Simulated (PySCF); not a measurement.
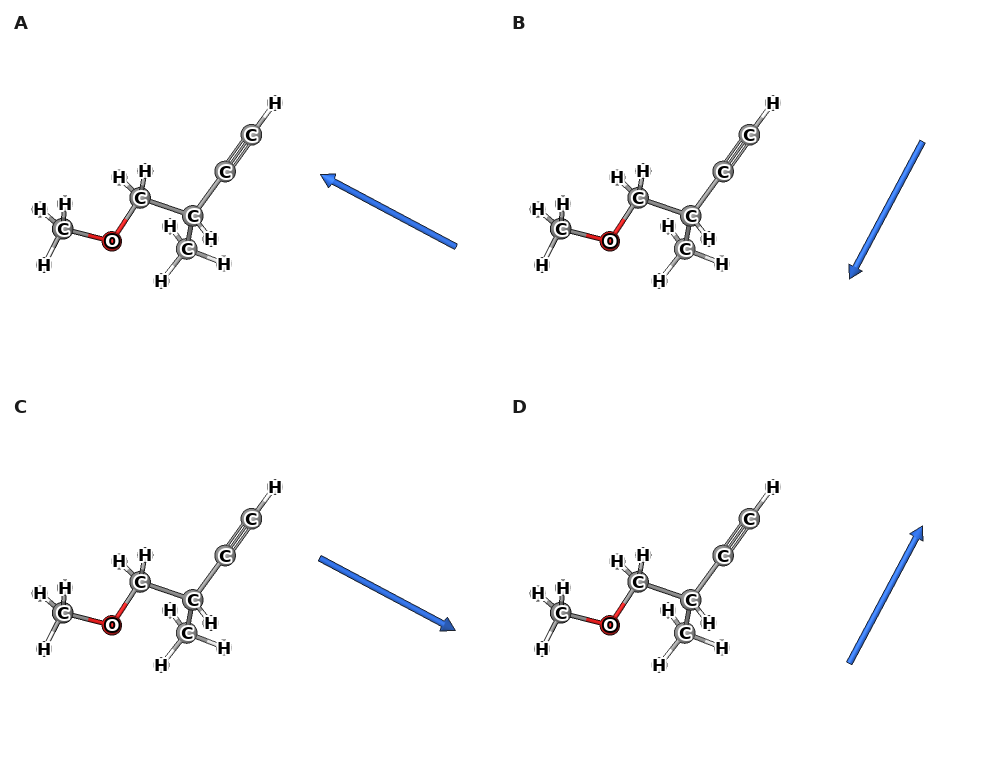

The same molecule four times, each with an arrow. The geometry was computed by an optimisation with GFN2-xTB. No frequency run is at hand to confirm it as a minimum. Properties computed with B3LYP/def2-SVPD, gas phase (PySCF 2.14.0).

### Which arrow points along the dipole moment, from the negative to the positive end?

A. The dipole moment is 1.05 D.

The TDDFT B3LYP/def2-SVPD run behind this (17 atoms in its input) took 39 s (wall time) on one thread (processor not recorded).
